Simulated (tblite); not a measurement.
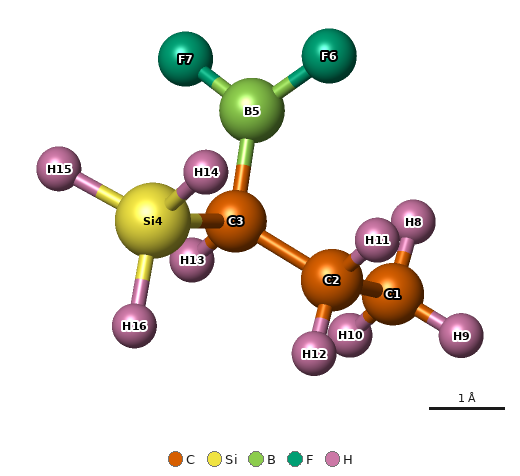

Fig. 1: The input geometry (ball-and-stick view, seen at an oblique angle; atoms are numbered from 1 in the order of the input). Bond lengths as drawn: B–C 1.55 Å, B–F 1.32 to 1.33 Å, C–C 1.53 Å, C–H 1.09 Å, C–Si 1.93 Å and H–Si 1.46 to 1.47 Å.

## Run report: C3H9BF2Si, frequency calculation

C3H9BF2Si, computed with GFN2-xTB harmonic vibrations, gas phase (tblite 0.8.0).

It belongs to a series of runs on one base structure; here: constitutional isomer.

Input
```
{"job": {"kind": "ir", "xc": "GFN2-xTB", "basis": "xTB"}, "charge": 0, "multiplicity": 1}
C      2.101221    -0.118194     0.412227
C      0.715795    -0.728224     0.226368
C     -0.272038     0.280249    -0.375816
Si    -1.932835    -0.593183    -0.812249
B     -0.613031     1.482209     0.549397
F     -0.613162     1.418326     1.871612
F     -1.034289     2.649764     0.084658
H      2.050102     0.743201     1.075072
H      2.782956    -0.846414     0.845812
H      2.507132     0.208359    -0.543426
H      0.340666    -1.063559     1.195124
H      0.796466    -1.604118    -0.422470
H      0.128557     0.645687    -1.326257
H     -2.538021    -1.150805     0.397894
H     -2.845080     0.355828    -1.447731
H     -1.582039    -1.670181    -1.741625
```

The first line tells a small driver script what to run in tblite; the rest is the geometry in Å.

Machine: 1 CPU thread, shared host.

Run as:
```bash
OMP_NUM_THREADS=1 python <driver script> task.json out
```

Output
```
mode    cm-1     km/mol
  1      50.7      0.05
  2      83.9      0.32
  3     107.3      0.62
  4     115.9      0.83
  5     164.5      0.92
  6     174.7      0.60
  7     243.9      0.37
  8     339.0      7.86
  9     398.8     16.80
 10     458.9     14.51
 11     514.7     14.18
 12     542.1     50.74
 13     562.3     35.31
 14     702.2     26.33
 15     764.3    168.32
 16     772.4    213.64
 17     787.4    482.12
 18     793.3      4.59
 19     855.4      6.21
 20     955.9     10.04
 21    1050.0     12.39
 22    1060.2    102.08
 23    1108.4     35.69
 24    1126.0      5.53
 25    1210.9    208.65
 26    1254.1    254.89
 27    1258.6    161.30
 28    1318.6    191.43
 29    1345.2     30.32
 30    1415.1      1.81
 31    1492.1      0.40
 32    1500.3      3.77
 33    1503.0      1.47
 34    2258.2    273.74
 35    2274.8    279.35
 36    2289.7    282.17
 37    2936.7     27.31
 38    2956.9     43.43
 39    2984.9     27.99
 40    3025.8     49.30
 41    3031.5     43.53
 42    3035.8     23.35
```

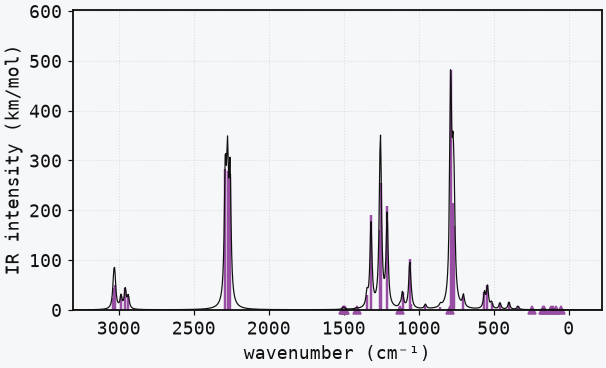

Fig. 2: Harmonic infrared spectrum, unscaled: sticks (degenerate modes added up, dark ones marked on the axis) with a Lorentzian envelope of 16 cm⁻¹ full width, scaled to the tallest stick. 42 modes from 51 to 3036 cm⁻¹, none imaginary. The strongest line is at 787 cm⁻¹ (482 km/mol).

Key numbers

| quantity | value |
| --- | --- |
| outcome | converged |
| total energy | −640.6324 eV |
| zero-point energy | 72.6570 kcal/mol |
| peak memory | 0.18 GiB |

Timing: the GFN2-xTB harmonic vibrations run behind this (16 atoms in its input) took 0.42 s (wall time) on one thread of Arm Neoverse V2. The machine was shared, so the time is rough.
